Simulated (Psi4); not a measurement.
# NaCl (SMILES [Na][Cl]) at wB97X/aug-cc-pVTZ

Aim: the vertical ionisation energy of NaCl at wB97X/aug-cc-pVTZ, from 2 runs. The job is set up through a Python script.

The calculation is run with Psi4 1.11.

3 further runs of the same task are left out: 1 that didn't finish, 2 set aside as unsound or not needed.

**1. The structure to begin with**

NaCl has 2 atoms, charge 0, and is taken as a singlet. SMILES: `[Na][Cl]`. Geometry: relaxed at PBE0-D4/def2-TZVP.

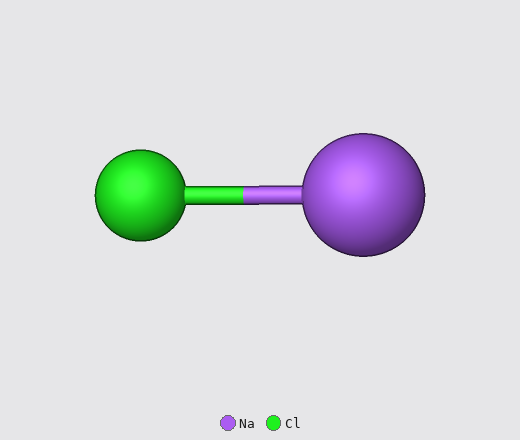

The structure, seen from a chosen angle (sodium purple, chlorine green).

**2. Energy and forces at wB97X/aug-cc-pVTZ**

File job.py:

```python
import psi4

psi4.set_memory('1600 MB')
psi4.set_num_threads(1)
psi4.set_output_file('run.log', False)

m = psi4.geometry("""
Na
Cl 1 2.357741
symmetry c1
""")

psi4.set_options({
    'basis': 'aug-cc-pVTZ',
    'puream': True,
    'e_convergence': 1e-09,
    'd_convergence': 1e-08,
    'scf_type': 'pk',
    'dft_radial_points': 99,
    'dft_spherical_points': 590,
})

energy_value, wavefunction = psi4.gradient("wb97x", molecule=m, return_wfn=True)
print('gradient / Eh bohr^-1')
print(energy_value.np.round(6))
print(f'energy = {wavefunction.energy():.10f} Eh')
```

Run with:

```sh
$ python job.py
```

run.log:

```text
[...]
  Running in c1 symmetry.
[...]
  Nuclear repulsion =   41.970741652832103
[...]
  Multiplicity = 1
[...]
  Nalpha       = 14
  Nbeta        = 14
[...]
    Number of basis functions: 100
[...]
   @RKS iter   1:  -622.50157707911683   -3.89347e-01   3.76708e-03 DIIS/ADIIS
[...]
   @RKS iter  10:  -622.57993469533608   -2.50111e-12   2.42968e-09 DIIS
[...]
    Orbital Energies [Eh]
    ---------------------
    Doubly Occupied:
       1A   -101.398202     2A    -38.551587     3A     -9.423985
       4A     -7.180524     5A     -7.179691     6A     -7.179691
       7A     -2.371830     8A     -1.297982     9A     -1.297982
      10A     -1.295832    11A     -0.808273    12A     -0.342538
      13A     -0.327474    14A     -0.327474
[...]
  @RKS Final Energy:  -622.57993469533608
   => Energetics <=
    Nuclear Repulsion Energy =             41.9707416528321033
    One-Electron Energy =                -949.0992976458047679
    Two-Electron Energy =                 316.9326220239131544
    DFT Exchange-Correlation Energy =     -32.3840007262766605
    Empirical Dispersion Energy =           0.0000000000000000
    VV10 Nonlocal Energy =                  0.0000000000000000
    Total Energy =                       -622.5799346953361919
[...]
 Multipole Moments:
 ------------------------------------------------------------------------------------
     Multipole            Electronic (a.u.)      Nuclear  (a.u.)        Total (a.u.)
 ------------------------------------------------------------------------------------
 L = 1.  Multiply by 2.5417464519 to convert [e a0] to [Debye]
 Dipole X            :          0.0000000            0.0000000            0.0000000
 Dipole Y            :         -0.0000000            0.0000000           -0.0000000
 Dipole Z            :         -4.0765313            0.4742097           -3.6023216
 Magnitude           :                                                    3.6023216
[...]
  -Total Gradient:
     Atom            X                  Y                   Z
    ------   -----------------  -----------------  -----------------
       1       -0.000000000000    -0.000000000000     0.003212062469
       2       -0.000000000000     0.000000000000    -0.003338188871
[...]
```

The script printed:

```text
gradient / Eh bohr^-1
[[-0.       -0.        0.003212]
 [-0.        0.       -0.003338]]
energy = -622.5799346953 Eh
```

Run time: 76 s. Hardware: 1 thread of AMD EPYC 7R43 (Zen 3), shared host; peak memory 1.3 GiB.

**3. The doublet cation**

File run.py:

```python
import psi4

psi4.set_memory('1600 MB')
psi4.set_num_threads(1)
psi4.set_output_file('clna.out', False)

m = psi4.geometry("""
1 2
Na
Cl 1 2.357741
symmetry c1
no_reorient
no_com
""")

psi4.set_options({
    'reference': 'uks',
    'puream': True,
    'e_convergence': 1e-09,
    'd_convergence': 1e-08,
    'scf_type': 'pk',
    'dft_radial_points': 99,
    'dft_spherical_points': 590,
    'maxiter': 100,
})

E, wfn = psi4.gradient('wb97x/aug-cc-pVTZ', return_wfn=True)
psi4.oeprop(wfn, 'DIPOLE', 'MULLIKEN_CHARGES', 'MAYER_INDICES')
print('gradient / Eh bohr^-1')
print(E.np.round(6))
print(f'energy = {wfn.energy():.10f} Eh')
```

Run with:

```sh
$ python run.py
```

clna.out (excerpt; [...] marks lines left out):

```text
[...]
  Running in c1 symmetry.
[...]
  Nuclear repulsion =   41.970741652832103
[...]
  Multiplicity = 2
[...]
  Nalpha       = 14
  Nbeta        = 13
[...]
    Number of basis functions: 100
[...]
   @UKS iter   1:  -622.23389972203313   -1.21669e-01   1.36655e-03 ADIIS/DIIS
[...]
   @UKS iter   9:  -622.24085463059623   -4.66116e-12   4.56685e-09 DIIS
[...]
   @S^2 Observed:                7.533456474E-01
[...]
  @UKS Final Energy:  -622.24085463059623
   => Energetics <=
    Nuclear Repulsion Energy =             41.9707416528321033
    One-Electron Energy =                -940.2475280755099902
    Two-Electron Energy =                 308.2917367620456730
    DFT Exchange-Correlation Energy =     -32.2558049699639326
    Empirical Dispersion Energy =           0.0000000000000000
    VV10 Nonlocal Energy =                  0.0000000000000000
    Total Energy =                       -622.2408546305962318
[...]
  -Total Gradient:
     Atom            X                  Y                   Z
    ------   -----------------  -----------------  -----------------
       1       -0.000000000000    -0.000000000000     0.031169782602
       2       -0.000000000001     0.000000000000    -0.031262324773
[...]
 Multipole Moments:
 ------------------------------------------------------------------------------------
     Multipole            Electronic (a.u.)      Nuclear  (a.u.)        Total (a.u.)
 ------------------------------------------------------------------------------------
 L = 1.  Multiply by 2.5417464519 to convert [e a0] to [Debye]
 Dipole X            :          0.0000000            0.0000000            0.0000000
 Dipole Y            :         -0.0000000            0.0000000           -0.0000000
 Dipole Z            :         -2.6383279            0.4742097           -2.1641181
 Magnitude           :                                                    2.1641181
[...]
  Mulliken Charges: (a.u.)
   Center  Symbol    Alpha    Beta     Spin     Total
       1    NA     5.01616  5.03005 -0.01389  0.95379
       2    CL     8.98384  7.96995  1.01389  0.04621
   Total alpha = 14.00000, Total beta = 13.00000, Total charge =  1.00000
  Mayer Bond Indices:
  Total Bond Index:
  Irrep: 1 Size: 2 x 2
                 1                   2
[...]
```

Standard output:

```text
gradient / Eh bohr^-1
[[-0.       -0.        0.03117 ]
 [-0.        0.       -0.031262]]
energy = -622.2408546306 Eh
```

It took 81 s on 1 thread of AMD EPYC 7R43 (Zen 3), shared host; peak memory 1.3 GiB.

**4. What came out**

Level: wB97X/aug-cc-pVTZ.

| quantity | value |
| --- | --- |
| singlet NaCl: total energy | -622.57993 Eh |
| singlet NaCl: dipole moment | 9.16 D |
| singlet NaCl: HOMO energy | -8.91 eV |
| singlet NaCl: LUMO energy | -0.32 eV |
| singlet NaCl: HOMO–LUMO gap | 8.59 eV |
| singlet NaCl: largest force on an atom | 0.172 eV/Å |
| doublet cation: total energy | -622.24085 Eh |
| doublet cation: HOMO energy (highest over α and β) | -17.88 eV |
| doublet cation: LUMO energy (lowest over α and β) | -9.70 eV |
| doublet cation: ⟨S²⟩ | 0.753 |
| doublet cation: largest force on an atom | 1.608 eV/Å |
| vertical ionisation energy (to the doublet cation) | 9.227 eV |

**Reading.** The vertical ionisation energy comes to 9.23 eV (213 kcal/mol). The negative HOMO energy of the first species, 8.91 eV, lies 0.32 eV below that difference.
